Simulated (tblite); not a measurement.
# Run report: Ga2H6O2 (charge +1), energy and gradient calculation

System: Ga2H6O2, charge +1, multiplicity 2.
Method: GFN2-xTB, U-SCC (tblite 0.8.0).

The geometry is that of the parent species in another charge or spin state. The geometry comes from this level: GFN2-xTB.

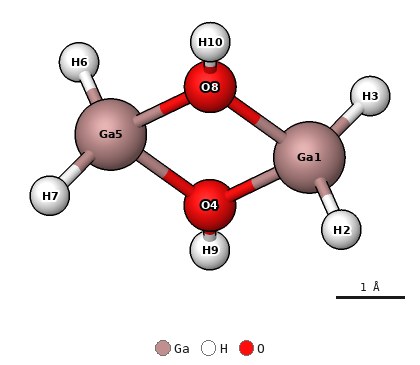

The input geometry (ball-and-stick view, seen at a tilt; atoms are numbered from 1 in the order of the input). Sticks mark near contacts.

### Input file (script.py)
```python
# GFN2-xTB energy and gradient
import json
import numpy as np
from tblite.interface import Calculator

symbols = ["Ga", "H", "H", "O", "Ga", "H", "H", "O", "H", "H"]
numbers = np.array([31, 1, 1, 8, 31, 1, 1, 8, 1, 1])
positions = np.array([  # bohr
    [-1.274960, -2.180990, 1.212940],
    [0.417913, -4.061324, 2.641214],
    [-4.161460, -2.336627, 0.921922],
    [-0.273198, 1.285694, 2.020042],
    [1.272542, 2.181443, -1.214036],
    [-0.425226, 4.059226, -2.639551],
    [4.159306, 2.341673, -0.927685],
    [0.274728, -1.286091, -2.018719],
    [-0.475890, 2.250985, 3.541781],
    [0.486208, -2.253990, -3.537889],
])

tb = Calculator("GFN2-xTB", numbers, positions, charge=1, uhf=1)
tb.set("accuracy", 0.1)
tb.add("spin-polarization", 1.0)
res = tb.singlepoint()

print(f"Energy: {res.get('energy'):.8f} Eh")
eps = np.atleast_2d(res.get("orbital-energies")) * 27.211386
occ = np.atleast_2d(res.get("orbital-occupations"))
filled = occ.sum(axis=0) if eps.shape[0] == 1 else occ[0]
homo = np.nonzero(filled > 0.5)[0].max()
print(f"HOMO {eps[0, homo]:.4f} eV")
if homo + 1 < eps.shape[1]:
    print(f"LUMO {eps[0, homo + 1]:.4f} eV, gap {eps[0, homo + 1] - eps[0, homo]:.4f} eV")
mu = res.get("dipole") * 2.541746
print(f"Dipole moment: {np.linalg.norm(mu):.4f} D, components " + " ".join(f"{c:.4f}" for c in mu))
q = res.get("charges")
g = res.get("gradient")
print("atom     charge      dE/dx        dE/dy        dE/dz   (Eh/bohr)")
for i, s in enumerate(symbols):
    print(f"{s:<2}{i + 1:<3} {q[i]:9.4f} {g[i, 0]:12.7f} {g[i, 1]:12.7f} {g[i, 2]:12.7f}")
print(f"gradient norm {np.linalg.norm(g):.6f} Eh/bohr")
out = {k: np.asarray(res.get(k)).tolist() for k in ("energy", "gradient", "charges", "dipole", "orbital-energies", "orbital-occupations")}
out.update(symbols=symbols, positions=(positions * 0.529177210903).tolist())
json.dump(out, open("results.json", "w"))
```

Run as:
```bash
python script.py
```

### Output
```
------------------------------------------------------------
  cycle        total energy    energy error   density error
------------------------------------------------------------
      1     -12.93917353568  -1.2995082E+01   4.2799144E-01
      2     -13.17419093887  -2.3501740E-01   2.0621634E-01
      3     -13.19133409730  -1.7143158E-02   1.0222057E-01
      4     -13.18554429029   5.7898070E-03   6.3480570E-02
      5     -13.19229097894  -6.7466886E-03   2.6886184E-02
      6     -13.19385518119  -1.5642023E-03   1.0936162E-02
      7     -13.19414684263  -2.9166144E-04   4.9393955E-03
      8     -13.19417260349  -2.5760857E-05   1.1715841E-03
      9     -13.19417519925  -2.5957581E-06   5.3710140E-04
     10     -13.19417577829  -5.7904706E-07   8.6747213E-05
     11     -13.19417578127  -2.9816700E-09   1.5469569E-05
     12     -13.19417578301  -1.7327846E-09   8.5263449E-06
     13     -13.19417578317  -1.5783819E-10   2.7602828E-06
     14     -13.19417578318  -1.5317525E-11   5.2194000E-07
------------------------------------------------------------

 total:                                   0.018 sec
Energy: -13.19417578 Eh
HOMO -16.5646 eV
LUMO -9.8678 eV, gap 6.6968 eV
Dipole moment: 0.0040 D, components 0.0029 -0.0025 -0.0011
atom     charge      dE/dx        dE/dy        dE/dz   (Eh/bohr)
Ga1      0.3458   -0.0027368   -0.0047127    0.0025375
H 2      0.1138   -0.0039801    0.0037714   -0.0029424
H 3      0.1139    0.0061698   -0.0000425    0.0008635
O 4     -0.4269   -0.0006357    0.0030487    0.0046929
Ga5      0.3458    0.0027231    0.0046871   -0.0026077
H 6      0.1139    0.0039937   -0.0037757    0.0029478
H 7      0.1138   -0.0061703    0.0000355   -0.0008625
O 8     -0.4268    0.0005831   -0.0029596   -0.0045532
H 9      0.3533    0.0004372   -0.0019685   -0.0030825
H 10     0.3533   -0.0003839    0.0019163    0.0030065
gradient norm 0.017764 Eh/bohr
```

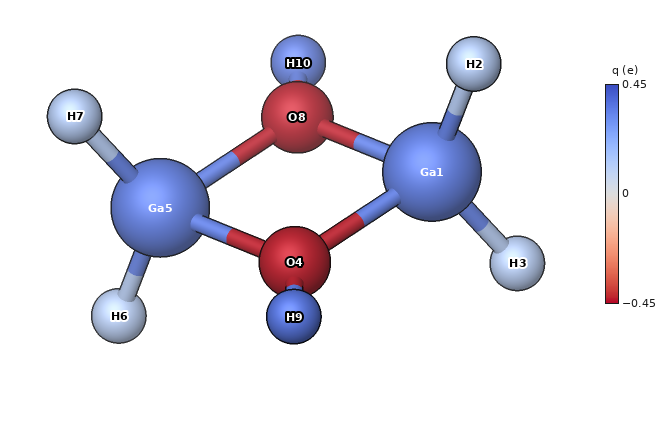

Mulliken charges, as the colour of each atom (ball-and-stick view, seen at a tilt; atoms are numbered from 1 in the order of the input). By element: Ga +0.35, H +0.11 to +0.35 and O −0.43 e.

### Results in brief

```csv
quantity,value
outcome,converged
total energy,−13.194176 hartree
basis functions,32
largest force,0.321 eV/Å
hardware,"1 thread of Intel Xeon @ 2.50GHz (Skylake/Cascade Lake), 189 GiB of memory available, shared host"
peak memory,0.067 GiB
```

Run time: the tblite run behind this (10 atoms in its input) needed 0.39 s on one thread of Intel Xeon at 2.5 GHz (Skylake/Cascade Lake). The machine was shared with other jobs.
